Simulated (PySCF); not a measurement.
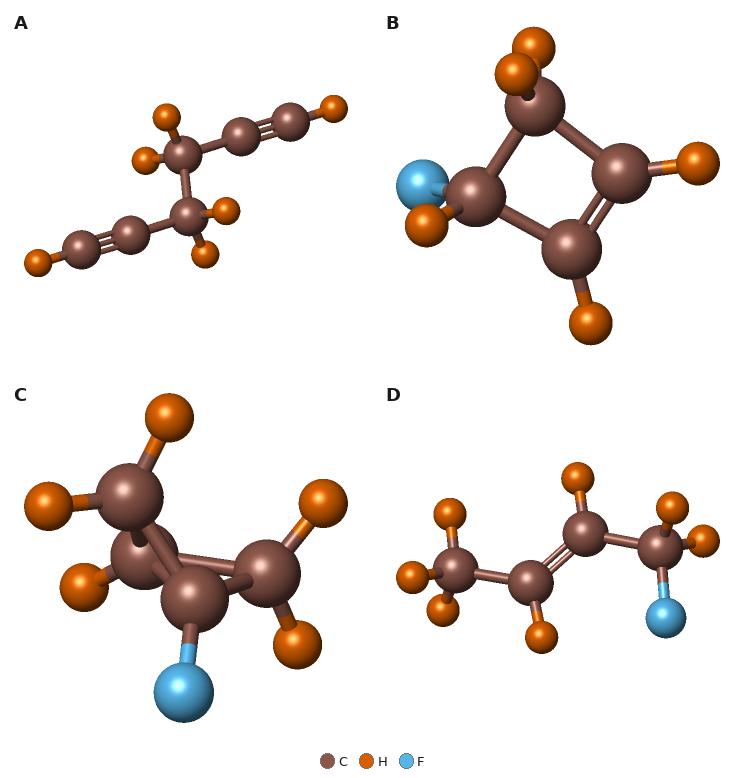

Source: calculation with PySCF.

**Match each picture to its SMILES.**
(1) C/C=C/CF
(2) F[C@H]1C=CC1
(3) F[C@]12C[C@H]1C2
(4) C#CCCC#C

A is (4), B is (2), C is (3), D is (1).

Time and hardware: 4 timed runs behind this (inputs of 10 to 12 atoms) took 15 to 45 s of wall time each, on one thread (processor not recorded).
